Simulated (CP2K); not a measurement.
# GaSiH5SO2 (SMILES [OH][Ga]([OH])[S][SiH3]) at PM3

What is the vertical ionisation energy of GaSiH5SO2 at PM3? 

The results are computed with CP2K 2026.2.

4 further runs of the same task are left out: 2 that didn't finish, 2 set aside as unsound or not needed.

## Step 1: The structure to begin with

GaSiH5SO2 has 10 atoms, charge 0, and is taken as a singlet. SMILES: `[OH][Ga]([OH])[S][SiH3]`. The shape comes from a force field and isn't a relaxed structure. This is one conformer, not always the lowest.

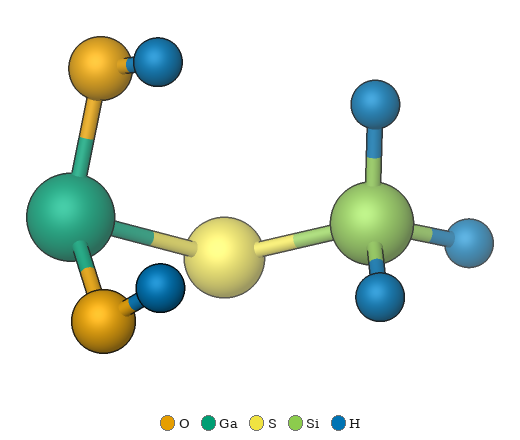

The structure, seen from a chosen angle (oxygen amber, gallium teal, sulfur yellow, silicon green, hydrogen blue).

## Step 2: A single-point energy at PM3

Input file molecule.pdb:

```
HETATM    1 O    MOL A   1      -2.083  -0.653   0.944  1.00  0.00           O
HETATM    2 Ga   MOL A   1      -1.072  -1.771  -0.149  1.00  0.00          GA
HETATM    3 O    MOL A   1       0.631  -2.253   0.474  1.00  0.00           O
HETATM    4 S    MOL A   1      -0.331  -0.209  -1.716  1.00  0.00           S
HETATM    5 Si   MOL A   1       0.681   1.352  -0.760  1.00  0.00          SI
HETATM    6 H    MOL A   1      -1.504  -0.135   1.546  1.00  0.00           H
HETATM    7 H    MOL A   1       0.939  -1.572   1.166  1.00  0.00           H
HETATM    8 H    MOL A   1       1.900   0.816  -0.079  1.00  0.00           H
HETATM    9 H    MOL A   1       1.107   2.367  -1.700  1.00  0.00           H
HETATM   10 H    MOL A   1      -0.185   2.008   0.278  1.00  0.00           H
END
```

Input file qs.inp:

```
&GLOBAL
  PROJECT_NAME qs
  RUN_TYPE ENERGY
  PRINT_LEVEL MEDIUM
&END GLOBAL

&FORCE_EVAL
  METHOD QUICKSTEP
  &DFT
    &QS
      METHOD PM3
      EPS_DEFAULT 1.0E-10
      &SE
        &COULOMB
          CUTOFF [angstrom] 50
          RC_RANGE [angstrom] 0
        &END COULOMB
        &EXCHANGE
          CUTOFF [angstrom] 50
          RC_RANGE [angstrom] 0
        &END EXCHANGE
      &END SE
    &END QS
    &POISSON
      PERIODIC NONE
      POISSON_SOLVER ANALYTIC
    &END POISSON
    # SCF settings
    &SCF
      SCF_GUESS ATOMIC
      EPS_SCF 1.0E-06
      MAX_SCF 150
      &DIAGONALIZATION
        ALGORITHM STANDARD
      &END DIAGONALIZATION
      &MIXING
        METHOD DIRECT_P_MIXING
        ALPHA 0.4
      &END MIXING
    &END SCF
    &PRINT
      &MOMENTS
        PERIODIC F
        REFERENCE COM
        MAX_MOMENT 1
      &END MOMENTS
      &MO ON
        ENERGIES T
        OCCUPATION_NUMBERS T
        NDIGITS 6
        &EACH
          QS_SCF 0
        &END EACH
        ADD_LAST NUMERIC
      &END MO
      &HIRSHFELD OFF
      &END HIRSHFELD
    &END PRINT
  &END DFT
  &SUBSYS
    # box in angstrom
    &CELL
      ABC 14 14.6 13.3
      PERIODIC NONE
    &END CELL
    &TOPOLOGY
      COORD_FILE_NAME molecule.pdb
      COORD_FILE_FORMAT PDB
      CONN_FILE_FORMAT OFF
      &CENTER_COORDINATES
      &END CENTER_COORDINATES
    &END TOPOLOGY
  &END SUBSYS
&END FORCE_EVAL
```

Started as:

```bash
$ OMP_NUM_THREADS=1 cp2k.psmp -i qs.inp -o qs.out
```

The program printed:

```text
CP2K| version string:                                       CP2K version 2026.2
 CP2K| Input file name                                                    qs.inp

 GLOBAL| Basis set file name                                           BASIS_SET
 GLOBAL| Potential file name                                           POTENTIAL
 GLOBAL| Coordinate file name                                       molecule.pdb
 GLOBAL| Method name                                                        CP2K
 GLOBAL| Project name                                                         qs
 GLOBAL| Run type                                                         ENERGY
 GLOBAL| FFT library                                                       FFTW3
 GLOBAL| Diagonalization library                                       ScaLAPACK
 GLOBAL| Global print level                                               MEDIUM
 GLOBAL| Total number of message passing processes                             1
 GLOBAL| Number of threads for this process                                    1
 GLOBAL| CPU model name                                                  UNKNOWN

 CELL| Volume [angstrom^3]:                                          2718.520000
 CELL| Vector a [angstrom]:      14.000     0.000     0.000   |a| =    14.000000
 CELL| Vector b [angstrom]:       0.000    14.600     0.000   |b| =    14.600000
 CELL| Vector c [angstrom]:       0.000     0.000    13.300   |c| =    13.300000
 CELL| Angle (b,c), alpha [degree]:                                    90.000000
 CELL| Angle (a,c), beta  [degree]:                                    90.000000
 CELL| Angle (a,b), gamma [degree]:                                    90.000000
 CELL| Numerically orthorhombic:                                             YES
 CELL| Periodicity                                                          NONE

                                   2008 - 2015

 SEMIEMPIRICAL|                             Coulomb Integral cutoff/taper values
 SEMIEMPIRICAL| Cutoff [a.u.]                                             94.486
 SEMIEMPIRICAL| Taper  [a.u.]                                             94.486
 SEMIEMPIRICAL| Range  [a.u.]                                              0.000

 SEMIEMPIRICAL|                            Exchange Integral cutoff/taper values
 SEMIEMPIRICAL| Cutoff [a.u.]                                             94.486
 SEMIEMPIRICAL| Taper  [a.u.]                                             94.486
 SEMIEMPIRICAL| Range  [a.u.]                                              0.000

 ATOMIC KIND INFORMATION

  1. Atomic kind: O                                     Number of atoms:       2

     Orbital Basis Set                                             Oxygen_STO-6G

       Number of orbital shell sets:                                           2
       Number of orbital shells:                                               2
       Number of primitive Cartesian functions:                               12
       Number of Cartesian basis functions:                                    4
       Number of spherical basis functions:                                    4
       Norm type:                                                              2

     AE Potential information for                                         Oxygen
       Gaussian exponent of the core charge distribution:               3.753049
       Electronic configuration (s p d ...):                       2   4   0   0

  2. Atomic kind: GA                                    Number of atoms:       1

     Orbital Basis Set                                            Gallium_STO-6G

       Number of orbital shell sets:                                           2
       Number of orbital shells:                                               2
       Number of primitive Cartesian functions:                               12
       Number of Cartesian basis functions:                                    4
       Number of spherical basis functions:                                    4
       Norm type:                                                              2

     AE Potential information for                                        Gallium
       Gaussian exponent of the core charge distribution:               1.259763
       Electronic configuration (s p d ...):                       2   1   0   0

  3. Atomic kind: S                                     Number of atoms:       1

     Orbital Basis Set                                             Sulfur_STO-6G

       Number of orbital shell sets:                                           2
       Number of orbital shells:                                               2
       Number of primitive Cartesian functions:                               12
       Number of Cartesian basis functions:                                    4
       Number of spherical basis functions:                                    4
       Norm type:                                                              2

     AE Potential information for                                         Sulfur
       Gaussian exponent of the core charge distribution:               1.922338
       Electronic configuration (s p d ...):                       2   4   0   0

  4. Atomic kind: SI                                    Number of atoms:       1

     Orbital Basis Set                                            Silicon_STO-6G

       Number of orbital shell sets:                                           2
       Number of orbital shells:                                               2
       Number of primitive Cartesian functions:                               12
       Number of Cartesian basis functions:                                    4
       Number of spherical basis functions:                                    4
       Norm type:                                                              2

     AE Potential information for                                        Silicon
       Gaussian exponent of the core charge distribution:               1.623245
       Electronic configuration (s p d ...):                       2   2   0   0

  5. Atomic kind: H                                     Number of atoms:       5

     Orbital Basis Set                                           Hydrogen_STO-6G

       Number of orbital shell sets:                                           1
       Number of orbital shells:                                               1
       Number of primitive Cartesian functions:                                6
       Number of Cartesian basis functions:                                    1
       Number of spherical basis functions:                                    1
       Norm type:                                                              2

     AE Potential information for                                       Hydrogen
       Gaussian exponent of the core charge distribution:              12.500000
       Electronic configuration (s p d ...):                       1   0   0   0

 MOLECULE KIND INFORMATION

 All atoms are their own molecule, skipping detailed information

 TOTAL NUMBERS AND MAXIMUM NUMBERS

  Total number of            - Atomic kinds:                                   5
                             - Atoms:                                         10
                             - Shell sets:                                    15
                             - Shells:                                        15
                             - Primitive Cartesian functions:                 90
                             - Cartesian basis functions:                     25
                             - Spherical basis functions:                     25

  Maximum angular momentum of the orbital basis functions:                     1

 MODULE QUICKSTEP: ATOMIC COORDINATES IN ANGSTROM

   Atom Kind Element         X             Y             Z       Z(eff)     Mass
      1    1 O     8      5.008500      6.590000      7.679000   6.0000  15.9994
      2    2 GA   31      6.019500      5.472000      6.586000   3.0000  69.7230
      3    1 O     8      7.722500      4.990000      7.209000   6.0000  15.9994
      4    3 S    16      6.760500      7.034000      5.019000   6.0000  32.0650
      5    4 SI   14      7.772500      8.595000      5.975000   4.0000  28.0855
      6    5 H     1      5.587500      7.108000      8.281000   1.0000   1.0079
      7    5 H     1      8.030500      5.671000      7.901000   1.0000   1.0079
      8    5 H     1      8.991500      8.059000      6.656000   1.0000   1.0079
      9    5 H     1      8.198500      9.610000      5.035000   1.0000   1.0079
     10    5 H     1      6.906500      9.251000      7.013000   1.0000   1.0079

 SCF PARAMETERS         Density guess:                                    ATOMIC
                        --------------------------------------------------------
                        max_scf:                                             150
                        max_scf_history:                                       0
                        max_diis:                                              4
                        --------------------------------------------------------
                        eps_scf:                                        1.00E-06
                        eps_scf_history:                                0.00E+00
                        eps_diis:                                       1.00E-01
                        eps_eigval:                                     1.00E-05
                        --------------------------------------------------------
                        level_shift [a.u.]:                             0.000000
                        --------------------------------------------------------
                        Mixing method:                           DIRECT_P_MIXING
                        --------------------------------------------------------
                        No outer SCF

 PW_GRID| Information for grid number                                          1
 PW_GRID| Cutoff [a.u.]                                                      1.0
 PW_GRID| spherical cutoff:                                                   NO
 PW_GRID|   Bounds   1             -6       5                Points:          12
 PW_GRID|   Bounds   2             -7       7                Points:          15
 PW_GRID|   Bounds   3             -6       5                Points:          12
 PW_GRID| Volume element (a.u.^3)   8.493         Volume (a.u.^3)     18345.4825
 PW_GRID| Grid span                                                    FULLSPACE

 POISSON| Solver                                                        ANALYTIC
 POISSON| Periodicity                                                       NONE

 Extrapolation method: initial_guess

 Number of electrons:                                                         30
 Number of occupied orbitals:                                                 15
 Number of molecular orbitals:                                                15

 Number of orbital functions:                                                 25
 Number of independent orbital functions:                                     25

 SCF WAVEFUNCTION OPTIMIZATION

  Step     Update method      Time    Convergence         Total energy    Change
  ------------------------------------------------------------------------------
     1 P_Mix/Diag. 0.40E+00    0.0     0.69150393       -31.0127629403 -3.10E+01
     2 P_Mix/Diag. 0.40E+00    0.0     0.41649867       -32.6851367736 -1.67E+00
     3 P_Mix/Diag. 0.40E+00    0.0     0.25084681       -33.8928410960 -1.21E+00
     4 P_Mix/Diag. 0.40E+00    0.0     0.16813124       -34.6988906994 -8.06E-01
     5 P_Mix/Diag. 0.40E+00    0.0     0.13810720       -35.2151103421 -5.16E-01
     6 P_Mix/Diag. 0.40E+00    0.0     0.10956486       -35.5381625653 -3.23E-01
     7 P_Mix/Diag. 0.40E+00    0.0     0.08544007       -35.7376317466 -1.99E-01
     8 DIIS/Diag.  0.50E-02    0.0     0.11992635       -35.8598183889 -1.22E-01
     9 P_Mix/Diag. 0.40E+00    0.0     0.00211637       -36.0496788938 -1.90E-01
    10 DIIS/Diag.  0.13E-03    0.0     0.00236234       -36.0496825357 -3.64E-06
    11 DIIS/Diag.  0.24E-03    0.0     0.00130872       -36.0496921495 -9.61E-06
    12 DIIS/Diag.  0.30E-03    0.0     0.00014073       -36.0496898709  2.28E-06
    13 DIIS/Diag.  0.33E-03    0.0     0.00007427       -36.0496896400  2.31E-07
    14 DIIS/Diag.  0.32E-03    0.0     0.00306435       -36.0496898242 -1.84E-07
    15 DIIS/Diag.  0.11E-03    0.0     0.00078090       -36.0496943157 -4.49E-06
    16 DIIS/Diag.  0.60E-04    0.0     0.00068644       -36.0496947894 -4.74E-07
    17 DIIS/Diag.  0.10E-04    0.0     0.00008082       -36.0496949807 -1.91E-07
    18 DIIS/Diag.  0.52E-05    0.0     0.00002817       -36.0496949866 -5.96E-09
    19 DIIS/Diag.  0.22E-05    0.0     0.00001098       -36.0496949877 -1.01E-09
    20 DIIS/Diag.  0.91E-06    0.0     0.00000493       -36.0496949879 -1.95E-10
    21 DIIS/Diag.  0.61E-06    0.0     0.00000353       -36.0496949879 -4.69E-11
    22 DIIS/Diag.  0.37E-06    0.0     0.00000157       -36.0496949879 -1.86E-11
    23 DIIS/Diag.  0.29E-06    0.0     0.00000088       -36.0496949879 -5.87E-12

  *** SCF run converged in    23 steps ***

  Core-core repulsion energy [eV]:                           1745.33810552140540
  Core Hamiltonian energy [eV]:                             -1575.99014583516941
  Two-electron integral energy [eV]:                        -2300.62009582901783
  Electronic energy [eV]:                                   -2726.30019374967833

  Total energy [eV]:                                         -980.96208822827305

  Atomic reference energy [eV]:                               979.49884673192537
  Heat of formation [kcal/mol]:                               -33.74315318960912

 MO| EIGENVALUES AND OCCUPATION NUMBERS
 MO|
 MO|  Index      Eigenvalue [a.u.]        Eigenvalue [eV]             Occupation
 MO|      1              -1.282551             -34.899982               2.000000
 MO|      2              -1.244314             -33.859507               2.000000
 MO|      3              -0.948657             -25.814277               2.000000
 MO|      4              -0.650435             -17.699235               2.000000
 MO|      5              -0.594341             -16.172850               2.000000
 MO|      6              -0.560562             -15.253669               2.000000
 MO|      7              -0.554313             -15.083631               2.000000
 MO|      8              -0.474193             -12.903454               2.000000
 MO|      9              -0.466081             -12.682707               2.000000
 MO|     10              -0.448159             -12.195015               2.000000
 MO|     11              -0.434201             -11.815202               2.000000
 MO|     12              -0.421240             -11.462523               2.000000
 MO|     13              -0.400442             -10.896570               2.000000
 MO|     14              -0.342785              -9.327650               2.000000
 MO|     15              -0.337883              -9.194255               2.000000
 MO| Sum:                                                              30.000000
 MO| E(Fermi):           -0.337883 a.u.         -9.194255 eV

 POPULATION ANALYSIS

  # Atom   Element   Kind        Atomic population                    Net charge
       1      O         1                 6.639223                     -0.639223
       3      O         1                 6.621119                     -0.621119
       2      GA        2                 1.900622                      1.099378
       4      S         3                 6.426516                     -0.426516
       5      SI        4                 3.449092                      0.550908
       6      H         5                 0.809117                      0.190883
       7      H         5                 0.812788                      0.187212
       8      H         5                 1.127825                     -0.127825
       9      H         5                 1.088741                     -0.088741
      10      H         5                 1.124957                     -0.124957
 # Total charge                          30.000000                      0.000000

 SE_DIPOLE| Dipole type                                             non-periodic
 SE_DIPOLE| Moment [a.u.]           0.00951677      -0.00401983      -0.43331830
 SE_DIPOLE| Moment [Debye]          0.02418922      -0.01021739      -1.10138515
 SE_DIPOLE| Derivative [a.u.]       0.00000000       0.00000000       0.00000000

 ENERGY| Total FORCE_EVAL ( QS ) energy [hartree]            -36.049694987927658

 MEMORY| Estimated peak process memory [MiB]                                 138

 -------------------------------------------------------------------------------
 ----                             MULTIGRID INFO                            ----
 -------------------------------------------------------------------------------
 total grid count     :          2970              cutoff [a.u.]            1.00

 -------------------------------------------------------------------------------
 -                                                                             -
 -                                T I M I N G                                  -
 -                                                                             -
 -------------------------------------------------------------------------------
 SUBROUTINE                       CALLS  ASD         SELF TIME        TOTAL TIME
                                MAXIMUM       AVERAGE  MAXIMUM  AVERAGE  MAXIMUM
 CP2K                                 1  1.0    0.002    0.002    0.029    0.029
 qs_energies                          1  2.0    0.000    0.000    0.023    0.023
 scf_env_do_scf                       1  3.0    0.000    0.000    0.021    0.021
 scf_env_do_scf_inner_loop           23  4.0    0.001    0.001    0.021    0.021
 qs_scf_new_mos                      23  5.0    0.000    0.000    0.014    0.014
 calculate_dm_sparse                 23  6.0    0.000    0.000    0.007    0.007
 cp_dbcsr_plus_fm_fm_t               23  7.0    0.000    0.000    0.007    0.007
 dbcsr_multiply_generic              23  8.0    0.000    0.000    0.006    0.006
 qs_ks_update_qs_env                 23  5.0    0.000    0.000    0.006    0.006
 rebuild_ks_matrix                   23  6.0    0.000    0.000    0.005    0.005
 build_se_fock_matrix                23  7.0    0.000    0.000    0.005    0.005
 build_fock_matrix_coulomb           23  8.0    0.001    0.001    0.004    0.004
 qs_init_subsys                       1  2.0    0.000    0.000    0.003    0.003
 make_m2s                            46  9.0    0.000    0.000    0.002    0.002
 eigensolver_simple                  23  6.0    0.001    0.001    0.002    0.002
 -------------------------------------------------------------------------------

 -------------------------------------------------------------------------------
```

Wall time 0.22 s (1 thread of Arm Neoverse V2, shared host).

(Continued in part 2 of 2.)
